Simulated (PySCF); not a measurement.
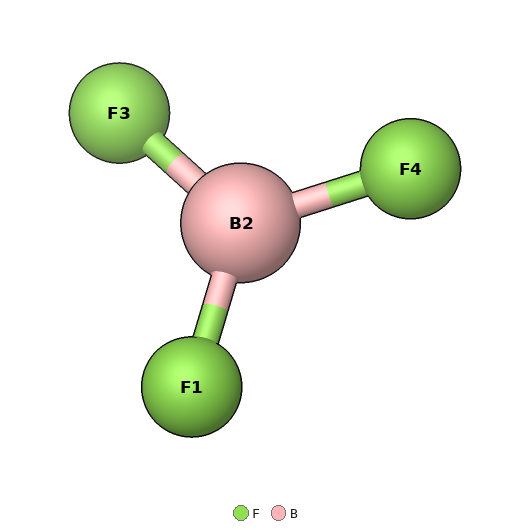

The geometry was computed by an optimisation with GFN2-xTB. No frequency run is at hand to confirm it as a minimum. Method: B3LYP/pcJ-1 indirect spin-spin coupling, non-relativistic, gas phase (PySCF 2.14.0). Isotopes: 11B, 19F.

Give the spin–spin coupling constants of these pairs, with the number of bonds between them: F1/B2, B2/F3, B2/F4, F1/F3, F1/F4, F3/F4.

```csv
pair,bonds apart,J (Hz)
"F1, B2",1,−44.4
"B2, F3",1,−44.4
"B2, F4",1,−44.4
"F1, F3",2,−172.1
"F1, F4",2,−172.1
"F3, F4",2,−172.2
```

Density functionals are unreliable for couplings to fluorine, so those rows may be far off.

The geometry is semi-empirical. Around B such bond lengths and angles can be off by a tenth of an ångström or more and by several degrees, and values that hang on the shape move with them.

Time and hardware: the B3LYP/pcJ-1 indirect spin-spin coupling run behind this (4 atoms in its input) needed 3.4 s (wall time) on one thread (processor not recorded).
